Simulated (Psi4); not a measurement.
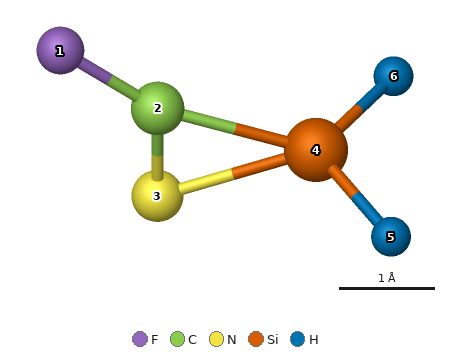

*The input geometry (ball-and-stick view, seen at a tilt; atoms are numbered from 1 in the order of the input).*

**Single-point calculation of CH₂FNSi**

The run: single-point calculation of CH₂FNSi. Method and program: r2SCAN/cc-pVQZ, RKS (Psi4 1.11).

The geometry comes from this level: PBE0-D4/def2-TZVP.

The input (ch2fnsi.dat):
```
memory 1600 MB

molecule geom {
  0 1
  F      2.68926925    -3.03924653     1.60910180
  C      0.96942950    -1.54088268     0.63041264
  N     -1.17937807    -2.09929675    -0.23527090
  Si    -0.53743811     1.23701472    -0.44200694
  H      0.00321253     2.34968546    -2.94324844
  H     -1.86572660     2.97197228     1.29370650
  units bohr
  symmetry c1
}

set basis cc-pVQZ
set puream true
set scf_type df
set dft_radial_points 99
set dft_spherical_points 590

e_tot = energy("r2scan")
```

Command:
```bash
psi4 ch2fnsi.dat ch2fnsi.out -n 1
```

Output:
```
Psi4 1.11 release

   => Loading Basis Set <=

    Name: CC-PVQZ
    Role: ORBITAL
    Keyword: BASIS

         ---------------------------------------------------------
                                   SCF
                              RKS Reference
                        1 Threads,   1525 MiB Core
         ---------------------------------------------------------

  ==> Geometry <==

    Molecular point group: c1
    Full point group: C1

    Geometry (in Bohr), charge = 0, multiplicity = 1:

       Center              X                  Y                   Z               Mass
    ------------   -----------------  -----------------  -----------------  -----------------
         F            2.298610247894    -2.163752305178     1.331581727538    18.998403162730
         C            0.578770497894    -0.665388455178     0.352892567538    12.000000000000
         N           -1.570037072106    -1.223802525178    -0.512790972462    14.003074004430
         SI          -0.928097112106     2.112508944822    -0.719527012462    27.976926534650
         H           -0.387446472106     3.225179684822    -3.220768512462     1.007825032230
         H           -2.256385602106     3.847466504822     1.016186427538     1.007825032230

  Running in c1 symmetry.

  Rotational constants: A =      0.69687  B =      0.14223  C =      0.12345 [cm^-1]
  Rotational constants: A =  20891.73443  B =   4264.07339  C =   3701.07599 [MHz]
  Nuclear repulsion =  147.154559434809642

  Charge       = 0
  Multiplicity = 1
  Electrons    = 38
  Nalpha       = 19
  Nbeta        = 19

  ==> Algorithm <==

  SCF Algorithm Type is DF.
  DIIS enabled.
  MOM disabled.
  Fractional occupation disabled.
  Guess Type is SAD.
  Energy threshold   = 1.00e-06
  Density threshold  = 1.00e-06
  Integral threshold = 1.00e-12

  ==> Primary Basis <==

  Basis Set: CC-PVQZ
    Blend: CC-PVQZ
    Number of shells: 82
    Number of basis functions: 284
    Number of Cartesian functions: 354
    Spherical Harmonics?: true
    Max angular momentum: 4

  ==> DFT Potential <==

   => LibXC <=

    Version 7.1.2

   => Composite Functional: R2SCAN <=

    r2SCAN Meta-GGA XC Functional  (0.1021/acs.jpclett.0c02405)

    Deriv               =              1
    GGA                 =           TRUE
    Meta                =           TRUE

    Exchange Hybrid     =          FALSE
    MP2 Hybrid          =          FALSE

   => Exchange Functionals <=

    1.0000   XC_MGGA_X_R2SCAN

   => Correlation Functionals <=

    1.0000   XC_MGGA_C_R2SCAN

   => LibXC Density Thresholds  <==

    XC_MGGA_C_R2SCAN:  1.00E-15
    XC_MGGA_X_R2SCAN:  1.00E-11

   => Molecular Quadrature <=

    Radial Scheme          =       TREUTLER
    Pruning Scheme         =           NONE
    Nuclear Scheme         =       TREUTLER

    Blocking Scheme        =         OCTREE
    BS radius alpha        =              1
    Pruning alpha          =              1
    Radial Points          =             99
    Spherical Points       =            590
    Total Points           =         337170
    Total Blocks           =           2473
    Max Points             =            256
    Max Functions          =            266
    Weights Tolerance      =       1.00E-15

   => Loading Basis Set <=

    Name: (CC-PVQZ AUX)
    Role: JKFIT
    Keyword: DF_BASIS_SCF

  ==> Integral Setup <==

  DFHelper Memory: AOs need 0.346 GiB; user supplied 0.346 GiB.
  SCF_SUBTYPE=INCORE selected. In-core MEM_DF algorithm will be used.
  Using in-core AOs.

  ==> MemDFJK: Density-Fitted J/K Matrices <==

    J tasked:                   Yes
    K tasked:                    No
    wK tasked:                   No
    Memory [MiB]:               354
    Algorithm:                 Core
    Schwarz Cutoff:           1E-12
    Mask sparsity (%):       5.2916
    Fitting Condition:        1E-10

   => Auxiliary Basis Set <=

  Basis Set: (CC-PVQZ AUX)
    Blend: CC-PVQZ-JKFIT
    Number of shells: 150
    Number of basis functions: 568
    Number of Cartesian functions: 749
    Spherical Harmonics?: true
    Max angular momentum: 5

  Cached 14.3% of DFT collocation blocks in 0.701 [GiB].

  Minimum eigenvalue in the overlap matrix is 1.0843836958E-04.
  Reciprocal condition number of the overlap matrix is 1.5091763968E-05.
    Using symmetric orthogonalization.

  ==> Pre-Iterations <==

  SCF Guess: Superposition of Atomic Densities via on-the-fly atomic UHF (no occupation information).

   -------------------------
    Irrep   Nso     Nmo
   -------------------------
     A        284     284
   -------------------------
    Total     284     284
   -------------------------

  ==> Iterations <==

                           Total Energy        Delta E     RMS |[F,P]|

   @DF-RKS iter SAD:  -483.05588186540746   -4.83056e+02   0.00000e+00
   @DF-RKS iter   1:  -483.00597441362339    4.99075e-02   2.94869e-03 DIIS/ADIIS
   @DF-RKS iter   2:  -481.40152910021777    1.60445e+00   5.99353e-03 DIIS/ADIIS
   @DF-RKS iter   3:  -483.26304907402613   -1.86152e+00   1.12094e-03 DIIS/ADIIS
   @DF-RKS iter   4:  -483.30393256830354   -4.08835e-02   6.59304e-04 DIIS/ADIIS
   @DF-RKS iter   5:  -483.31465620322803   -1.07236e-02   3.30277e-04 DIIS/ADIIS
   @DF-RKS iter   6:  -483.31953595200798   -4.87975e-03   5.96692e-05 DIIS
   @DF-RKS iter   7:  -483.31965447290412   -1.18521e-04   2.81344e-05 DIIS
   @DF-RKS iter   8:  -483.31967479211676   -2.03192e-05   7.60915e-06 DIIS
   @DF-RKS iter   9:  -483.31967644573797   -1.65362e-06   7.72514e-07 DIIS
   @DF-RKS iter  10:  -483.31967647388751   -2.81495e-08   1.61171e-07 DIIS
  Energy and wave function converged.

  ==> Post-Iterations <==

   Electrons on quadrature grid:
      Ntotal   =   37.9999998846 ; deviation = -1.154e-07

    Orbital Energies [Eh]
    ---------------------

    Doubly Occupied:

       1A    -65.886486     2A    -24.530381     3A    -14.172243
       4A    -10.161534     5A     -5.249408     6A     -3.593433
       7A     -3.591003     8A     -3.589859     9A     -1.225356
      10A     -0.919617    11A     -0.588014    12A     -0.531911
      13A     -0.465876    14A     -0.450663    15A     -0.417409
      16A     -0.373571    17A     -0.343035    18A     -0.306298
      19A     -0.240123

    Virtual:

      20A     -0.062723    21A     -0.051045    22A      0.013437
      23A      0.021470    24A      0.073305    25A      0.093036
      26A      0.113285    27A      0.120845    28A      0.153943
      29A      0.159575    30A      0.186279    31A      0.196373
      32A      0.225520    33A      0.246859    34A      0.267759
      35A      0.299131    36A      0.328703    37A      0.343865
      38A      0.375721    39A      0.379282    40A      0.430191
      41A      0.441980    42A      0.445109    43A      0.480017
      44A      0.517405    45A      0.550798    46A      0.552346
      47A      0.577922    48A      0.598600    49A      0.617982
      50A      0.631200    51A      0.636199    52A      0.649858
      53A      0.653552    54A      0.673537    55A      0.682223
      56A      0.698488    57A      0.778220    58A      0.798064
      59A      0.816189    60A      0.825503    61A      0.835537
      62A      0.906833    63A      0.917771    64A      0.918139
      65A      0.963623    66A      0.967446    67A      0.989245
      68A      0.999608    69A      1.052599    70A      1.083453
      71A      1.093642    72A      1.128076    73A      1.141911
      74A      1.170218    75A      1.182481    76A      1.234441
      77A      1.247672    78A      1.267549    79A      1.299487
      80A      1.392429    81A      1.448985    82A      1.485250
      83A      1.500215    84A      1.533833    85A      1.621767
      86A      1.658799    87A      1.716803    88A      1.719130
      89A      1.763965    90A      1.774144    91A      1.801102
      92A      1.816020    93A      1.828884    94A      1.882635
      95A      1.897971    96A      1.900923    97A      1.941986
      98A      1.986674    99A      2.010541   100A      2.021126
     101A      2.035182   102A      2.068710   103A      2.114358
     104A      2.126445   105A      2.128633   106A      2.129194
     107A      2.167787   108A      2.196547   109A      2.205385
     110A      2.214149   111A      2.281522   112A      2.286582
     113A      2.309367   114A      2.344895   115A      2.360766
     116A      2.383990   117A      2.408233   118A      2.426336
     119A      2.464347   120A      2.471609   121A      2.549207
     122A      2.553697   123A      2.561836   124A      2.625713
     125A      2.631303   126A      2.649354   127A      2.723496
     128A      2.750406   129A      2.779283   130A      2.789239
     131A      2.828987   132A      2.874672   133A      2.942658
     134A      2.976187   135A      2.988279   136A      3.069410
     137A      3.073017   138A      3.097148   139A      3.190325
     140A      3.245585   141A      3.272724   142A      3.291193
     143A      3.357599   144A      3.421045   145A      3.433103
     146A      3.493601   147A      3.526293   148A      3.598679
     149A      3.622153   150A      3.632253   151A      3.709351
     152A      3.777707   153A      3.796327   154A      3.805447
     155A      3.849112   156A      3.871938   157A      3.961892
     158A      4.049468   159A      4.145309   160A      4.231627
     161A      4.265590   162A      4.291337   163A      4.550968
     164A      4.589002   165A      4.810455   166A      4.845740
     167A      4.952762   168A      5.114543   169A      5.158268
     170A      5.201128   171A      5.211828   172A      5.245952
     173A      5.481655   174A      5.537047   175A      5.647210
     176A      5.718396   177A      5.748458   178A      5.798096
     179A      5.833381   180A      5.849061   181A      5.929559
     182A      5.938504   183A      5.974873   184A      5.981466
     185A      6.014230   186A      6.036158   187A      6.060598
     188A      6.091039   189A      6.182797   190A      6.239875
     191A      6.244141   192A      6.257260   193A      6.274488
     194A      6.334906   195A      6.361022   196A      6.410601
     197A      6.473878   198A      6.498643   199A      6.538971
     200A      6.638389   201A      6.650486   202A      6.725605
     203A      6.811247   204A      6.962020   205A      6.965976
     206A      7.009943   207A      7.035564   208A      7.235710
     209A      7.236561   210A      7.299521   211A      7.317269
     212A      7.363895   213A      7.485722   214A      7.504532
     215A      7.592568   216A      7.681062   217A      7.775956
     218A      7.939923   219A      7.978624   220A      7.992607
     221A      8.108839   222A      8.109849   223A      8.161906
     224A      8.241858   225A      8.246069   226A      8.296291
     227A      8.317473   228A      8.344732   229A      8.360621
     230A      8.459153   231A      8.460724   232A      8.559361
     233A      8.643470   234A      8.785702   235A      8.821750
     236A      8.840815   237A      8.893544   238A      8.941419
     239A      8.943910   240A      9.010562   241A      9.063828
     242A      9.179416   243A      9.234593   244A      9.281086
     245A      9.367816   246A      9.474042   247A      9.479668
     248A      9.559567   249A      9.672623   250A      9.793924
     251A     10.625765   252A     10.643974   253A     10.905108
     254A     11.012452   255A     11.372203   256A     11.616181
     257A     11.616361   258A     11.657283   259A     11.680693
     260A     11.718962   261A     12.077742   262A     12.091816
     263A     12.365097   264A     12.494146   265A     12.544133
     266A     12.758011   267A     12.839159   268A     13.091215
     269A     13.751853   270A     14.784446   271A     14.784765
     272A     15.103730   273A     15.118013   274A     15.888549
     275A     15.997661   276A     16.004454   277A     16.014809
     278A     16.052414   279A     16.385485   280A     16.522762
     281A     17.063907   282A     23.207665   283A     31.143078
     284A     53.477491

    Final Occupation by Irrep:
              A
    DOCC [    19 ]
    NA   [    19 ]
    NB   [    19 ]

  @DF-RKS Final Energy:  -483.31967647388751

   => Energetics <=

    Nuclear Repulsion Energy =            147.1545594348096415
    One-Electron Energy =                -959.1719412812002474
    Two-Electron Energy =                 373.0364391994113475
    DFT Exchange-Correlation Energy =     -44.3387338269081894
    Empirical Dispersion Energy =           0.0000000000000000
    VV10 Nonlocal Energy =                  0.0000000000000000
    Total Energy =                       -483.3196764738875117

Computation Completed

Properties will be evaluated at   0.000000,   0.000000,   0.000000 [a0]

Properties computed using the SCF density matrix

 Multipole Moments:

 ------------------------------------------------------------------------------------
     Multipole            Electronic (a.u.)      Nuclear  (a.u.)        Total (a.u.)
 ------------------------------------------------------------------------------------

 L = 1.  Multiply by 2.5417464519 to convert [e a0] to [Debye]
 Dipole X            :          2.5257826           -2.4673359            0.0584467
 Dipole Y            :         -3.6199848            4.6150523            0.9950675
 Dipole Z            :          1.6455854           -1.7659061           -0.1203208
 Magnitude           :                                                    1.0040182

 ------------------------------------------------------------------------------------

	total time  =        206 seconds =       3.43 minutes

    Psi4 run time: 0:03:26.02
```

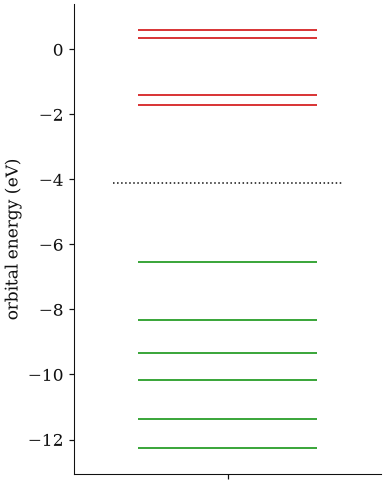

*Orbital energies near the frontier; the dotted line parts filled from empty levels, and levels within 0.02 eV of each other stand side by side.*

Highest filled −6.53 eV, lowest empty −1.71 eV, 4.82 eV apart.

Summary:

```json
{"quantity": "outcome", "value": "converged"}
{"quantity": "total energy", "value": "−483.319676 hartree"}
{"quantity": "basis functions", "value": "284"}
{"quantity": "HOMO", "value": "−6.53 eV"}
{"quantity": "LUMO", "value": "−1.71 eV"}
{"quantity": "dipole moment", "value": "2.55 D"}
{"quantity": "hardware", "value": "1 thread of Intel Xeon @ 2.50GHz (Skylake/Cascade Lake), 176 GiB of memory available, shared host"}
{"quantity": "wall time", "value": "3.5 min"}
{"quantity": "peak memory", "value": "1.4 GiB"}
```
